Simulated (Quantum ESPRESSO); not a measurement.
# Band structure of BP

A single layer of BP with a hexagonal cell, flat, a = 3.213 Å in the plane. The bands below were computed with PBE in Quantum ESPRESSO (a plane-wave cutoff of 925 eV). Dots are the computed points. Zero is the top of the valence band.

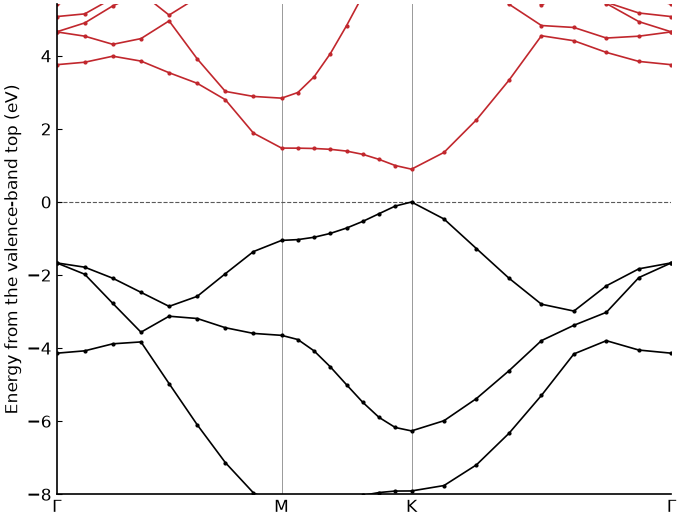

Both band edges lie at K on this path. The gap is 0.90 eV and direct on this path, to within 0.01 eV. PBE as a rule gives too small a gap, so the measured one is probably larger.

| point | highest filled (eV) | lowest empty (eV) | difference (eV) |
| --- | --- | --- | --- |
| Γ | −1.67 | 3.76 | 5.42 |
| M | −1.05 | 1.48 | 2.53 |
| K | 0.00 | 0.90 | 0.90 |

Measured cost of this study's runs, whether or not they are used above (Quantum ESPRESSO's pw.x, PBE, BP, 2 atoms, cutoff 68 Ry), all on 8 MPI ranks of Arm Neoverse V1, shared host:

| run | k-mesh | wall time |
| --- | --- | --- |
| SCF | 12×12×1 | 4.8 s |
| bands at fixed density | – | 2.9 s |

Each time is that of one step. Some steps read the files of earlier runs, which need not all be listed here.

[This study's Quantum ESPRESSO runs used version 7.5.]
